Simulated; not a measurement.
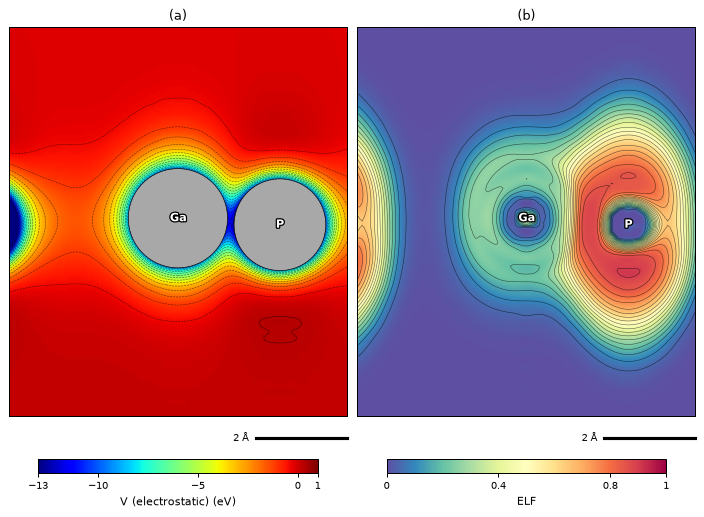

Figure. GaP (slab). (a) electrostatic potential energy of an electron; (b) ELF on the (110) plane of the calculation cell, a cut from vacuum to vacuum. Grey discs cover the atomic cores in the potential map.

Computed with an electronic-structure code, DFT PBE+D3(BJ), scalar-relativistic, plane waves, PAW.

In a PAW calculation such maps are meaningful between the atoms, not at the nuclei.

> What do the fields say about this system?

- The section cuts through Ga and P sites.
- Ga–P (2.25 Å): the ELF peaks at about 0.90 in the valence shell of P, 0.8 Å from its nucleus, and is about 0.75 at the midpoint.
- The ELF also peaks beside P, away from the bonds: lone-pair regions.
- Outside the cores the potential energy rises away from the atoms and is highest in the vacuum; its zero is arbitrary.

Run time: the PBE+D3(BJ) single point behind this (2 atoms in its input) took 9.2 s of wall time on one thread of Arm Neoverse V1, with a peak memory of 0.44 GiB. The host was shared with other jobs. The program was a development build.
